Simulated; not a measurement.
**C2H6BF: molecular dynamics**

The plan is to follow the molecule's vibrations and see whether its bonds hold. The start is relaxed first. Runs: 150 steps of 0.5 fs under a Langevin thermostat at 200 K; 150 steps of 0.5 fs at constant energy, with velocities drawn for 100 K. SMILES of the start: CB(C)F.

All numbers below are computed with an electronic-structure code (RKS revPBE-D4/def2-SVP).

**1. The system as given**

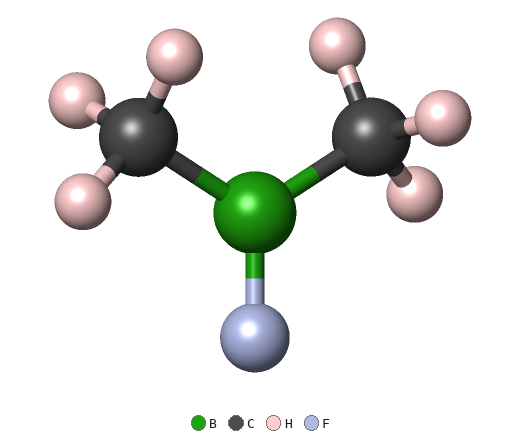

The starting structure, seen from a chosen angle (boron green, carbon dark grey, hydrogen pink, fluorine light blue).

Structure file:

```xyz
10

B     0.0000    0.0000    0.0000
C     0.0000    0.0000    1.6000
H    -0.9996   -0.3092    1.9705
H     0.7676   -0.7111    1.9705
H     0.2320    1.0203    1.9705
C     1.3856    0.0000   -0.8000
H     1.7152   -1.0462   -0.9702
H     1.2491    0.5080   -1.7774
H     2.1552    0.5381   -0.2082
F    -1.1431    0.0000   -0.6600
```

**2. Preparing the start**

input.yaml reads:

```yaml
crystal:
  periodic: [false, false, false]
  atoms:
    - { symbol: B, position_ang: [0.0, 0.0, 0.0] }
    - { symbol: C, position_ang: [0.0, 0.0, 1.6] }
    - { symbol: H, position_ang: [-0.9996, -0.3092, 1.9705] }
    - { symbol: H, position_ang: [0.7676, -0.7111, 1.9705] }
    - { symbol: H, position_ang: [0.232, 1.0203, 1.9705] }
    - { symbol: C, position_ang: [1.3856, 0.0, -0.8] }
    - { symbol: H, position_ang: [1.7152, -1.0462, -0.9702] }
    - { symbol: H, position_ang: [1.2491, 0.508, -1.7774] }
    - { symbol: H, position_ang: [2.1552, 0.5381, -0.2082] }
    - { symbol: F, position_ang: [-1.1431, 0.0, -0.66] }
basis:
  gaussian: { orbitals: def2-SVP }
hamiltonian:
  xc: revpbe
  dispersion: d4
relax:
  f_tol: 0.02
  max_steps: 40
```

Command:

```bash
dft run input.yaml --threads 1 --pin off --max-ram 2048MiB --backend cpu --events-out ev --progress --plain --runs-dir out
```

Output (excerpt; [...] marks lines left out):

```text
Warning: RAYON_NUM_THREADS=1 ignored (pool sized by the plan → 1); use --threads N
[...]
Functional definition: revPBE
[...]
966 factors; their error is unknown
[...]
mean field -5561.12550269 eV, -204.3675927577 hartree, gradient 1.6e-5 eV, S^2 0.000000; 0 other end points of the search recorded, 0 dependent functions left out
[...]
reference -5561.12554309 eV, -204.3675942425 hartree; 16, 16 occupied and 70, 70 virtual orbitals, 966 factors
relax step   1: F+E_penalty+E_count = -5561.59517709 eV  Δ(F+E_penalty+E_count) = +0.000e0 eV  max|allowed force component| = 1.721e0 eV/Å  Δτ_max = 0.0000 Å  (26 SCF iters, accepted)
[...]
relax step   7: F+E_penalty+E_count = -5561.67213523 eV  Δ(F+E_penalty+E_count) = -3.711e-5 eV  max|allowed force component| = 3.429e-2 eV/Å  Δτ_max = 0.0341 Å  (27 SCF iters, accepted)
[...]
relax step   8: F+E_penalty+E_count = -5561.67217985 eV  Δ(F+E_penalty+E_count) = -4.461e-5 eV  max|allowed force component| = 1.232e-2 eV/Å  Δτ_max = 0.0082 Å  (28 SCF iters, accepted)
966 factors; their error is unknown
mean field -5561.20530821 eV, -204.3705255564 hartree, gradient 1.6e-5 eV, S^2 0.000000; 1 other end points of the search recorded, 0 dependent functions left out
[...]
reference -5561.20534880 eV, -204.3705270480 hartree; 16, 16 occupied and 70, 70 virtual orbitals, 966 factors
Total energy: -5561.67222043 eV, -204.3876842641 hartree
Atom 0 at     0.043990     0.015871     0.026011 Å, force    -0.003396     0.004997    -0.002119 eV/Å
Atom 1 at    -0.023206    -0.026428     1.601818 Å, force     0.003027     0.004373     0.004184 eV/Å
Atom 2 at    -0.989658    -0.400180     1.995099 Å, force     0.005368     0.001473    -0.002060 eV/Å
Atom 3 at     0.812314    -0.602581     2.049763 Å, force    -0.006039     0.005246    -0.001290 eV/Å
Atom 4 at     0.097345     1.019927     1.968985 Å, force    -0.001615    -0.012322    -0.002431 eV/Å
Atom 5 at     1.381188     0.018915    -0.812034 Å, force    -0.000961    -0.007156    -0.000151 eV/Å
Atom 6 at     1.645187    -1.044704    -1.019242 Å, force     0.001721     0.005314     0.000746 eV/Å
Atom 7 at     1.278612     0.517966    -1.796662 Å, force    -0.000263    -0.000646     0.001237 eV/Å
Atom 8 at     2.241121     0.449668    -0.260848 Å, force    -0.001339    -0.001147    -0.001065 eV/Å
Atom 9 at    -1.124892     0.051446    -0.657189 Å, force     0.003496    -0.000133     0.002948 eV/Å
Dipole moment:     0.229088    -0.008027     0.130723 e Å
```

Wall time 20 s (1 thread of Arm Neoverse V2, shared host); peak memory 0.12 GiB.

Relaxation path:

| step | energy from step 1 (eV) | largest force component (eV/Å) |
| --- | --- | --- |
| 1 | 0.0000 | 1.7212 |
| 2 | -0.0610 | 0.7327 |
| 3 | -0.0754 | 0.0821 |
| 4 | -0.0758 | 0.0953 |
| 5 | -0.0768 | 0.0326 |
| 6 | -0.0769 | 0.0028 |
| 7 | -0.0770 | 0.0343 |
| 8 | -0.0770 | 0.0123 |

Step 1 is the start.

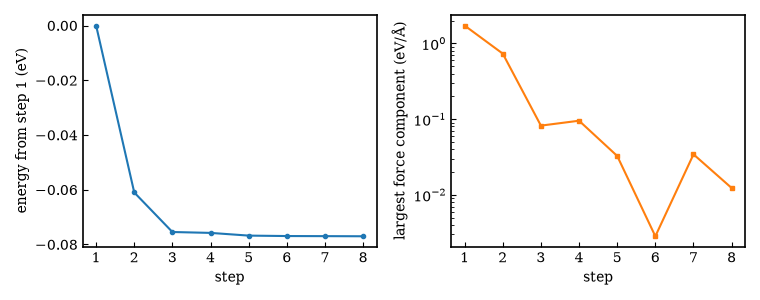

Energy and largest force along the relaxation.

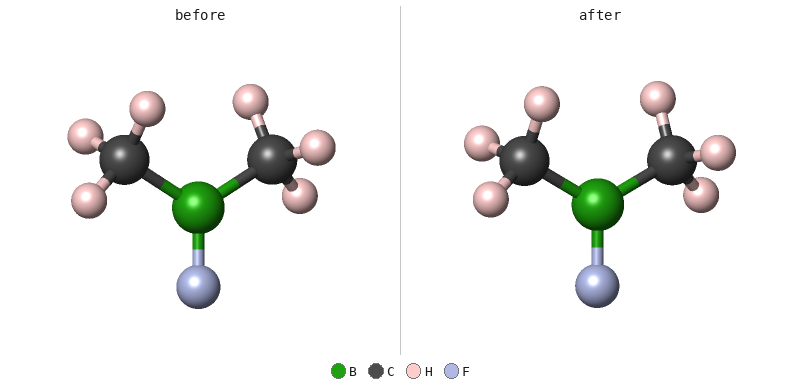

Before and after, at one scale.

After: Bond lengths: B1–C2 1.578 Å, C2–H3 1.108 Å, C2–H4 1.109 Å, C2–H5 1.115 Å, B1–C6 1.578 Å, C6–H7 1.115 Å, C6–H8 1.109 Å, C6–H9 1.109 Å, B1–F10 1.354 Å. Angles (14 of 15 angles, heavy atoms first): C2–B1–C6 124.5°, C2–B1–F10 117.9°, C6–B1–F10 117.6°, B1–C2–H3 113.6°, B1–C2–H4 112.7°, B1–C2–H5 107.4°, B1–C6–H7 107.3°, B1–C6–H8 113.2°, B1–C6–H9 113.2°, H3–C2–H4 109.8°, H3–C2–H5 107.1°, H4–C2–H5 105.8°, H7–C6–H8 106.6°, H7–C6–H9 106.2°.

**3. Run 1**

150 steps of 0.5 fs under a Langevin thermostat at 200 K, from the relaxed start.

input.yaml reads:

```yaml
crystal:
  periodic: [false, false, false]
  atoms:
    - { symbol: B, position_ang: [0.04399, 0.015871, 0.026011] }
    - { symbol: C, position_ang: [-0.023206, -0.026428, 1.601818] }
    - { symbol: H, position_ang: [-0.989658, -0.40018, 1.995099] }
    - { symbol: H, position_ang: [0.812314, -0.602581, 2.049763] }
    - { symbol: H, position_ang: [0.097345, 1.019927, 1.968985] }
    - { symbol: C, position_ang: [1.381188, 0.018915, -0.812034] }
    - { symbol: H, position_ang: [1.645187, -1.044704, -1.019242] }
    - { symbol: H, position_ang: [1.278612, 0.517966, -1.796662] }
    - { symbol: H, position_ang: [2.241121, 0.449668, -0.260848] }
    - { symbol: F, position_ang: [-1.124892, 0.051446, -0.657189] }
basis:
  gaussian: { orbitals: def2-SVP }
hamiltonian:
  xc: revpbe
  dispersion: d4
md:
  timestep: 0.5
  n_steps: 150
  ensemble: nvt_langevin
  temperature: 200.0
  initial_velocities: maxwell_boltzmann
  seed: 376042
  friction: 0.02
```

Command:

```bash
dft run input.yaml --threads 1 --pin off --max-ram 2048MiB --backend cpu --events-out ev --progress --plain --runs-dir out
```

Output (excerpt; [...] marks lines left out):

```text
Warning: RAYON_NUM_THREADS=1 ignored (pool sized by the plan → 1); use --threads N
[...]
[... 1 set-up line as earlier in the session ...]
[...]
966 factors; their error is unknown
[...]
mean field -5561.20530639 eV, -204.3705254894 hartree, gradient 1.2e-5 eV, S^2 0.000000; 0 other end points of the search recorded, 0 dependent functions left out
[...]
reference -5561.20534699 eV, -204.3705269816 hartree; 16, 16 occupied and 70, 70 virtual orbitals, 966 factors
md step     0: t =     0.00 fs  T =   180.0 K  F+E_penalty+E_count = -5561.67217804 eV  E_kin = 0.232668 eV  (26 SCF iters)
[...]
md step    18: t =     9.00 fs  T =   119.9 K  F+E_penalty+E_count = -5561.51675643 eV  E_kin = 0.155046 eV  (27 SCF iters, 3 dispersion substeps)
[...]
md step    36: t =    18.00 fs  T =   169.8 K  F+E_penalty+E_count = -5561.60570366 eV  E_kin = 0.219449 eV  (29 SCF iters, 3 dispersion substeps)
[...]
md step    54: t =    27.00 fs  T =   157.9 K  F+E_penalty+E_count = -5561.55974547 eV  E_kin = 0.204099 eV  (29 SCF iters, 3 dispersion substeps)
[...]
md step    72: t =    36.00 fs  T =    94.6 K  F+E_penalty+E_count = -5561.56781024 eV  E_kin = 0.122243 eV  (29 SCF iters, 3 dispersion substeps)
md step    73: t =    36.50 fs  T =    83.1 K  F+E_penalty+E_count = -5561.56894445 eV  E_kin = 0.107353 eV  (29 SCF iters, 3 dispersion substeps)
md step    74: t =    37.00 fs  T =    91.9 K  F+E_penalty+E_count = -5561.57061054 eV  E_kin = 0.118756 eV  (29 SCF iters, 3 dispersion substeps)
```

**4. More of the same log: dynamics from the start**

The log, continued (excerpt; [...] marks lines left out):

```text
md step    75: t =    37.50 fs  T =   104.2 K  F+E_penalty+E_count = -5561.57415050 eV  E_kin = 0.134639 eV  (27 SCF iters, 3 dispersion substeps)
[...]
md step    94: t =    47.00 fs  T =   122.6 K  F+E_penalty+E_count = -5561.56131261 eV  E_kin = 0.158522 eV  (27 SCF iters, 3 dispersion substeps)
[...]
md step   113: t =    56.50 fs  T =   136.7 K  F+E_penalty+E_count = -5561.52289893 eV  E_kin = 0.176681 eV  (27 SCF iters, 3 dispersion substeps)
[...]
md step   132: t =    66.00 fs  T =   198.2 K  F+E_penalty+E_count = -5561.54523150 eV  E_kin = 0.256177 eV  (27 SCF iters, 3 dispersion substeps)
[...]
md step   149: t =    74.50 fs  T =   275.2 K  F+E_penalty+E_count = -5561.56221311 eV  E_kin = 0.355689 eV  (28 SCF iters, 3 dispersion substeps)
[...]
Atom 0 at     0.135924     0.028542     0.156772 Å, force    -1.504037    -0.011729    -0.092751 eV/Å
Atom 1 at     0.062517    -0.113715     1.721655 Å, force    -0.336495     0.572166     1.074703 eV/Å
Atom 2 at    -0.821308    -0.729149     2.120836 Å, force     0.856116     0.659466    -0.484628 eV/Å
Atom 3 at     1.010081    -0.482834     2.158354 Å, force     0.004103    -0.323854     0.017307 eV/Å
Atom 4 at    -0.015816     0.933522     2.190953 Å, force    -0.230672    -0.828869    -0.506055 eV/Å
Atom 5 at     1.384962    -0.171492    -0.726596 Å, force     0.645869     0.596161    -0.538363 eV/Å
Atom 6 at     1.684770    -1.223524    -0.617330 Å, force     0.223482    -0.439382     0.013602 eV/Å
Atom 7 at     1.220045     0.037311    -1.822929 Å, force     0.213742     0.017704     0.681234 eV/Å
Atom 8 at     2.232339     0.428676    -0.291994 Å, force    -0.196373    -0.228268    -0.412166 eV/Å
Atom 9 at    -1.046598     0.297937    -0.483182 Å, force     0.324264    -0.013395     0.247118 eV/Å
Dipole moment:     0.258190    -0.053092     0.146109 e Å
```

It took 5.3 min on 1 thread of Arm Neoverse V2, shared host; peak memory 0.11 GiB.

**5. Frames and traces**

One step in 8; energies are changes from step 0:

| time (fs) | T (K) | potential energy change (meV/atom) |
| --- | --- | --- |
| 0.0 | 180 | 0.0 |
| 4.0 | 152 | 6.1 |
| 8.0 | 106 | 16.5 |
| 12.0 | 141 | 10.6 |
| 16.0 | 188 | 6.0 |
| 20.0 | 165 | 6.7 |
| 24.0 | 139 | 11.2 |
| 28.0 | 144 | 11.5 |
| 32.0 | 137 | 10.1 |
| 36.0 | 95 | 10.4 |
| 40.0 | 114 | 10.5 |
| 44.0 | 111 | 11.2 |
| 48.0 | 129 | 11.5 |
| 52.0 | 94 | 17.1 |
| 56.0 | 119 | 15.9 |
| 60.0 | 176 | 8.1 |
| 64.0 | 196 | 11.2 |
| 68.0 | 192 | 15.5 |
| 72.0 | 170 | 15.1 |
| 75.0 | 258 | 12.0 |

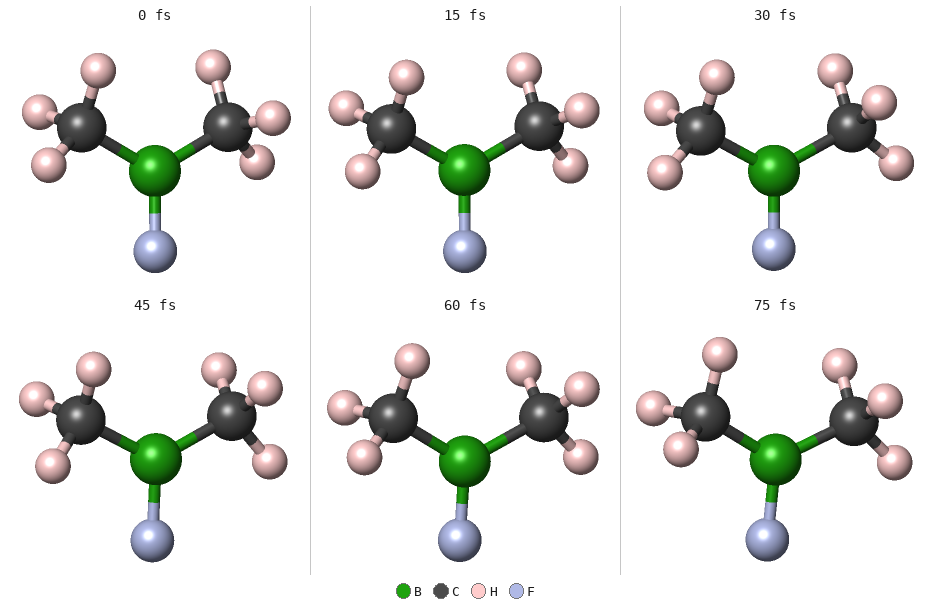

Six frames of the run, seen from a chosen angle. Sticks join atoms within a bonding distance in each frame.

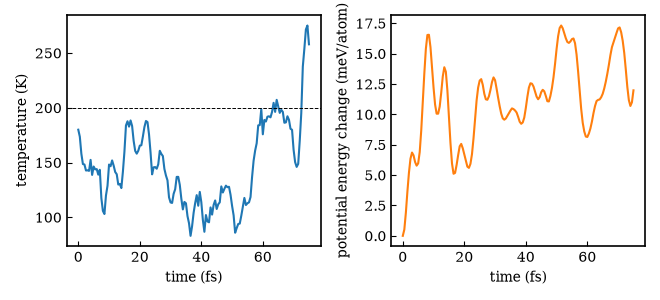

Time series of the run, each on its own scale. The dashed line is the set temperature.

**6. Positions and forces**

Extended XYZ, with forces in eV/Å:

```xyz
10
time_fs=9.5 T=129 dE=0.1391
B     0.061    0.028    0.029   -0.384   -0.201    0.537
C    -0.025   -0.026    1.606   -1.252   -0.456    0.620
H    -1.077   -0.423    1.870    1.105    0.462   -0.039
H     0.731   -0.722    2.067   -0.250    0.448   -0.227
H     0.070    0.986    2.102    0.036   -0.531   -0.335
C     1.386   -0.043   -0.778    0.065    0.140   -0.952
H     1.732   -1.086   -1.002   -0.201    0.292    0.105
H     1.168    0.466   -1.741    0.236   -0.196   -0.277
H     2.224    0.502   -0.325    0.269    0.017    0.368
F    -1.111    0.103   -0.666    0.376    0.026    0.200
10
time_fs=19.0 T=158 dE=0.0757
B     0.058    0.033    0.076   -0.184    0.143   -1.296
C    -0.061   -0.035    1.622   -0.506   -0.351    1.392
H    -1.114   -0.363    1.927    0.934    0.372   -0.135
H     0.683   -0.748    2.092   -0.398    0.394   -0.328
H     0.148    0.967    2.113   -0.191   -0.531   -0.398
C     1.389   -0.063   -0.775    0.577    0.257    0.547
H     1.727   -1.127   -0.811   -0.015    0.064    0.051
H     1.291    0.284   -1.818   -0.118    0.035   -0.092
H     2.231    0.511   -0.287   -0.363   -0.344   -0.217
F    -1.088    0.170   -0.664    0.264   -0.039    0.477
10
time_fs=28.0 T=144 dE=0.1149
B     0.053    0.069    0.088    0.518   -0.315   -0.541
C    -0.089   -0.045    1.661    1.065   -0.225   -0.139
H    -1.089   -0.334    2.011   -0.282    0.070    0.044
H     0.676   -0.733    2.122   -0.344    0.332   -0.251
H     0.169    0.972    2.032   -0.145    0.042    0.231
C     1.386   -0.052   -0.784    0.687   -0.047    1.880
H     1.712   -1.102   -0.605    0.019   -0.165   -0.157
H     1.338    0.108   -1.864   -0.149    0.283   -0.324
H     2.233    0.519   -0.287   -0.495   -0.153   -0.561
F    -1.059    0.233   -0.633   -0.875    0.178   -0.182
10
time_fs=37.5 T=104 dE=0.0980
B     0.067    0.074    0.089   -0.078   -0.046    0.912
C    -0.082   -0.042    1.699    0.973   -0.007   -0.635
H    -1.077   -0.291    2.033   -1.098   -0.419    0.065
H     0.624   -0.722    2.235    0.002    0.131   -0.369
H     0.078    0.950    2.154    0.264    0.449   -0.009
C     1.391   -0.050   -0.745    0.107    0.037    0.508
H     1.756   -1.077   -0.535    0.245   -0.091   -0.149
H     1.225    0.082   -1.820    0.001   -0.031   -0.337
H     2.190    0.647   -0.409   -0.038   -0.098    0.058
F    -1.065    0.274   -0.609   -0.379    0.075   -0.044
10
time_fs=47.0 T=123 dE=0.1109
B     0.075    0.038    0.132   -0.536    0.431   -0.274
C    -0.078   -0.044    1.716    0.192   -0.244   -1.114
H    -1.085   -0.409    1.901   -0.780    0.024    0.466
H     0.615   -0.734    2.206    0.481   -0.268    0.104
H     0.077    0.945    2.170   -0.132    0.371    0.144
C     1.401   -0.071   -0.723   -0.737   -0.231   -0.415
H     1.873   -1.069   -0.640    0.013   -0.139    0.046
H     1.141    0.117   -1.788    0.231   -0.081    0.035
H     2.162    0.651   -0.418    0.373    0.408    0.273
F    -1.083    0.297   -0.594    0.895   -0.271    0.735
10
time_fs=56.0 T=119 dE=0.1586
B     0.042    0.029    0.152    1.013   -0.026   -1.208
C    -0.040   -0.070    1.719   -0.902    0.525   -1.114
H    -1.049   -0.448    1.925   -0.301   -0.285    0.489
H     0.735   -0.690    2.131    0.710   -0.542    0.594
H    -0.004    0.950    2.142    0.147    0.181    0.164
C     1.412   -0.095   -0.731   -1.226   -0.145   -0.361
H     1.935   -1.069   -0.733   -0.091   -0.272    0.423
H     1.212    0.092   -1.824    0.124    0.265    0.578
H     2.135    0.623   -0.322    0.349    0.383   -0.025
F    -1.080    0.310   -0.568    0.177   -0.083    0.460
10
time_fs=65.5 T=195 dE=0.1214
B     0.083    0.040    0.117   -0.044   -0.459    0.867
C     0.005   -0.090    1.722   -0.687   -0.057   -0.221
H    -0.897   -0.621    2.162    0.397    0.463   -0.623
H     0.871   -0.610    2.132    0.643   -0.160    0.234
H     0.000    0.940    2.160    0.014   -0.123   -0.058
C     1.401   -0.132   -0.740   -0.132    1.227   -0.055
H     1.824   -1.145   -0.599    0.010   -0.092   -0.384
H     1.245    0.222   -1.801    0.166   -0.766    0.434
H     2.169    0.570   -0.325   -0.062   -0.213    0.072
F    -1.069    0.302   -0.518   -0.306    0.180   -0.268
10
time_fs=75.0 T=258 dE=0.1198
B     0.136    0.029    0.157   -1.504   -0.012   -0.093
C     0.062   -0.114    1.722   -0.337    0.572    1.075
H    -0.821   -0.729    2.121    0.856    0.659   -0.485
H     1.010   -0.483    2.158    0.004   -0.324    0.017
H    -0.016    0.933    2.191   -0.231   -0.829   -0.506
C     1.385   -0.172   -0.727    0.646    0.596   -0.538
H     1.685   -1.224   -0.617    0.224   -0.439    0.014
H     1.220    0.037   -1.823    0.214    0.018    0.681
H     2.232    0.429   -0.292   -0.196   -0.228   -0.412
F    -1.047    0.298   -0.483    0.324   -0.013    0.247
```

On run 1: Against a set 200 K the second half averages 151 K, going from 104 to 258 K over that half. The bonding pattern survives the run.

**7. Run 2**

150 steps of 0.5 fs at constant energy, with velocities drawn for 100 K, from the relaxed start.

Changes to input.yaml since step 3:

```diff
@@ -21,6 +21,5 @@
   n_steps: 150
-  ensemble: nvt_langevin
-  temperature: 200.0
+  ensemble: nve
+  temperature: 100.0
   initial_velocities: maxwell_boltzmann
-  seed: 376042
-  friction: 0.02
+  seed: 337583
```

Command:

```bash
dft run input.yaml --threads 1 --pin off --max-ram 2048MiB --backend cpu --events-out ev --progress --plain --runs-dir out
```

Output (excerpt; [...] marks lines left out):

```text
Warning: RAYON_NUM_THREADS=1 ignored (pool sized by the plan → 1); use --threads N
[...]
[... 1 set-up line as earlier in the session ...]
[...]
966 factors; their error is unknown
[...]
mean field -5561.20530639 eV, -204.3705254894 hartree, gradient 1.2e-5 eV, S^2 0.000000; 0 other end points of the search recorded, 0 dependent functions left out
[...]
reference -5561.20534699 eV, -204.3705269816 hartree; 16, 16 occupied and 70, 70 virtual orbitals, 966 factors
md step     0: t =     0.00 fs  T =   100.0 K  F+E_penalty+E_count = -5561.67217804 eV  E_kin = 0.103408 eV  conserved = -5561.56877004 eV  (26 SCF iters)
[...]
md step    18: t =     9.00 fs  T =    41.9 K  F+E_penalty+E_count = -5561.61175373 eV  E_kin = 0.043333 eV  conserved = -5561.56842109 eV  (23 SCF iters, 3 dispersion substeps)
[...]
md step    36: t =    18.00 fs  T =    33.9 K  F+E_penalty+E_count = -5561.60346267 eV  E_kin = 0.035026 eV  conserved = -5561.56843638 eV  (29 SCF iters, 3 dispersion substeps)
[...]
md step    54: t =    27.00 fs  T =    55.3 K  F+E_penalty+E_count = -5561.62587080 eV  E_kin = 0.057220 eV  conserved = -5561.56865079 eV  (29 SCF iters, 3 dispersion substeps)
[...]
md step    72: t =    36.00 fs  T =    69.3 K  F+E_penalty+E_count = -5561.64021527 eV  E_kin = 0.071710 eV  conserved = -5561.56850488 eV  (29 SCF iters, 3 dispersion substeps)
md step    73: t =    36.50 fs  T =    74.0 K  F+E_penalty+E_count = -5561.64507209 eV  E_kin = 0.076516 eV  conserved = -5561.56855591 eV  (29 SCF iters, 3 dispersion substeps)
md step    74: t =    37.00 fs  T =    78.2 K  F+E_penalty+E_count = -5561.64947915 eV  E_kin = 0.080862 eV  conserved = -5561.56861757 eV  (29 SCF iters, 3 dispersion substeps)
```

**8. The log goes on: dynamics from the start**

Output, continued (excerpt; [...] marks lines left out):

```text
md step    75: t =    37.50 fs  T =    81.0 K  F+E_penalty+E_count = -5561.65247351 eV  E_kin = 0.083803 eV  conserved = -5561.56867016 eV  (29 SCF iters, 3 dispersion substeps)
[...]
md step    94: t =    47.00 fs  T =    57.1 K  F+E_penalty+E_count = -5561.62753836 eV  E_kin = 0.059057 eV  conserved = -5561.56848186 eV  (29 SCF iters, 3 dispersion substeps)
[...]
md step   113: t =    56.50 fs  T =    40.1 K  F+E_penalty+E_count = -5561.60992252 eV  E_kin = 0.041466 eV  conserved = -5561.56845640 eV  (29 SCF iters, 3 dispersion substeps)
[...]
md step   132: t =    66.00 fs  T =    35.2 K  F+E_penalty+E_count = -5561.60493863 eV  E_kin = 0.036403 eV  conserved = -5561.56853607 eV  (29 SCF iters, 3 dispersion substeps)
[...]
Atom 0 at     0.033482     0.019331     0.029020 Å, force     0.461690    -0.293027     0.261195 eV/Å
Atom 1 at    -0.020461    -0.062474     1.616603 Å, force     0.131469     0.148413    -0.405602 eV/Å
Atom 2 at    -0.983942    -0.441863     1.993329 Å, force    -0.126809    -0.208255     0.088642 eV/Å
Atom 3 at     0.834215    -0.638639     2.028159 Å, force    -0.115695    -0.031658     0.037366 eV/Å
Atom 4 at     0.075953     0.963295     2.028536 Å, force     0.069293     0.172333     0.010149 eV/Å
Atom 5 at     1.362595     0.002755    -0.818395 Å, force     0.363029     0.252062    -0.423536 eV/Å
Atom 6 at     1.950950    -0.926487    -0.650991 Å, force     0.044884     0.089543     0.257975 eV/Å
Atom 7 at     1.194195     0.042100    -1.925316 Å, force    -0.051879     0.182186     0.372507 eV/Å
Atom 8 at     2.014526     0.871200    -0.519448 Å, force    -0.133990    -0.408994    -0.129310 eV/Å
Atom 9 at    -1.108945     0.086222    -0.665138 Å, force    -0.641990     0.097396    -0.069386 eV/Å
Dipole moment:     0.211175     0.007631     0.142617 e Å
```

It took 5.3 min on 1 thread of Arm Neoverse V2, shared host; peak memory 0.11 GiB.

(Part 1 of 2 ends here.)
